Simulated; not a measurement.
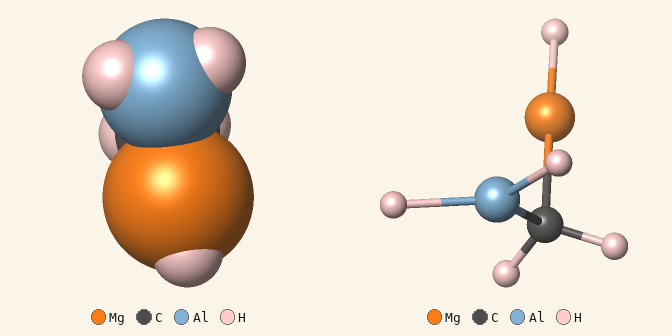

Two views of one molecule.

The geometry was computed by an optimisation with PBE-D4/def2-SVP. No frequency run is at hand to confirm it as a minimum.

Q: Give the formula.

A: CH5AlMg, 8 atoms: 1 carbon, 5 hydrogen, 1 aluminium and 1 magnesium.

Q: How many bonds of each kind are drawn?

A: 2 Al–H, 2 C–H, 1 C–Mg, 1 C–Al, 1 Mg–H. Sticks follow a distance rule.

Q: How many sets of symmetry-equivalent atoms are there?

A: 6: 1 Mg, 1 C, 1 Al, 1 H, 2 H, 2 H.

The run behind this (8 atoms in its input) took 17 s (wall time) on 2 threads of Arm Neoverse V2. The host was shared with other jobs. The program was a development build.
